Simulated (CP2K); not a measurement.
# Vinyl chloride: C 1s absorption

The C K edge of one free molecule of vinyl chloride (C₂H₃Cl), computed by linear-response time-dependent DFT in CP2K (PBE with 45 % exact exchange, aug-pc-2 basis) at a relaxed geometry; the core level is corrected by the GW2X method. Each line is drawn as a Gaussian of 0.6 eV full width. Dashed lines mark the ionisation thresholds.

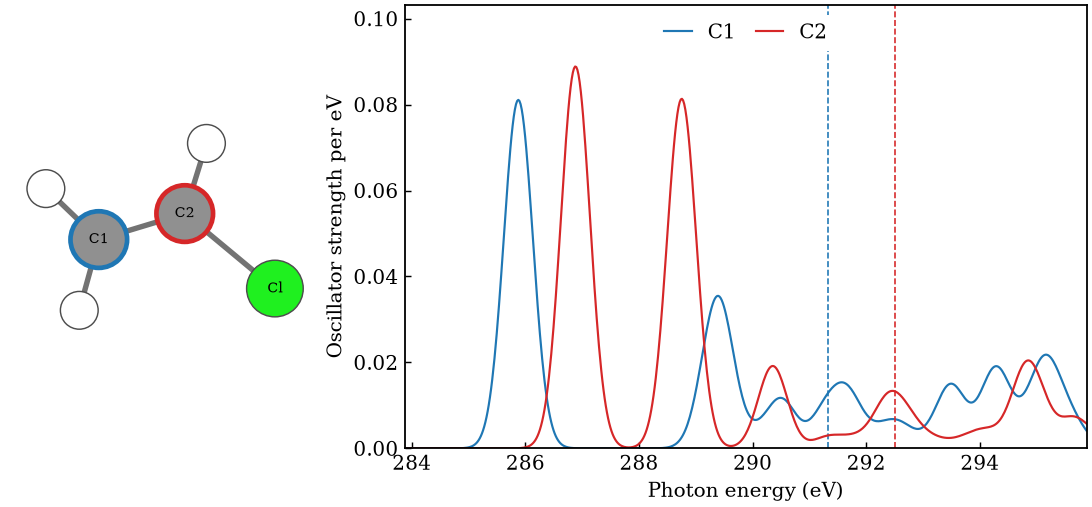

The first maxima lie at 285.9 eV for C1 (bonded to C and two H) and 286.9 eV for C2 (bonded to C, Cl and H). The level of C2 is the deepest: its ionisation energy, 292.5 eV, exceeds that of C1 by 1.2 eV. Against measured spectra such C 1s lines come out up to 2.5 eV too high, by how much varies from molecule to molecule. Vibrations aren't included. Above the threshold the continuum is cut into single lines by the finite basis, so their positions mean little.

Cost of the run (CP2K, core-level spectrum, PBEh(45%), all-electron, C2H3Cl, 6 atoms, basis aug-pc-2): 38 s of wall time on 2 threads of Arm Neoverse V2, shared host.
